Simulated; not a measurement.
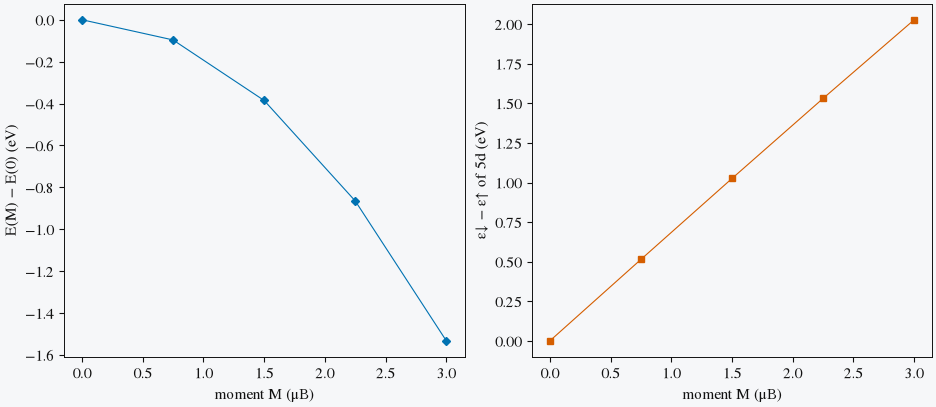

For Pt³⁺ in [Xe] 4f14 5d7, the spin moment of the 5d shell is fixed at a series of values. The calculation used the in-house radial solver at this level: non-relativistic Kohn-Sham, BLYP, spin-polarised, spherical densities, point nucleus. The plot shows the energy and the exchange splitting.

> What is the spin-polarisation energy, and which exchange integral follows?

The energy falls with the moment, to −1.53 eV at M = 3 μB, the largest moment run, in line with Hund's first rule (at fractional spins the functional's fractional-spin error adds to the fall). A fit E = −I M²/4 gives an exchange integral I of about 0.68 eV, and the exchange splitting grows nearly in proportion to M, to 2.03 eV (0.68 eV per μB).

Time and hardware: 5 timed runs behind this needed 0.33 to 0.54 s of wall time each (median 0.39 s), on one thread (processor not recorded).
